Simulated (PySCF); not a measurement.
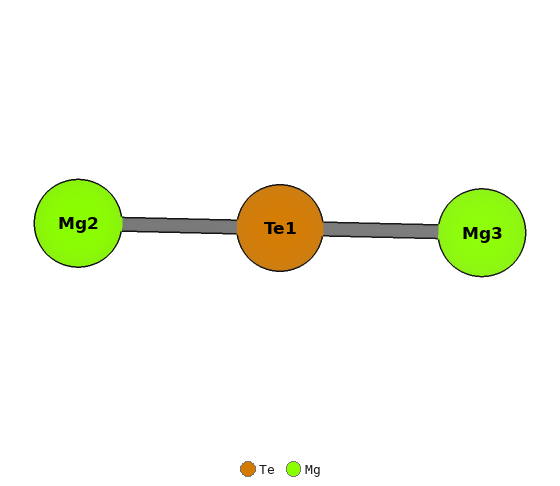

The atoms are numbered. The geometry was computed by an optimisation with wB97X/def2-TZVP with core potentials.

Which atoms are bonded, and how long are the bonds?

| bond | length (Å) |
| --- | --- |
| Te1–Mg2 | 2.660 |
| Te1–Mg3 | 2.660 |

Time and hardware: the run behind this (3 atoms in its input) took 38 s on 4 threads of Intel Xeon at 2.5 GHz (Skylake/Cascade Lake). The host was shared with other jobs.
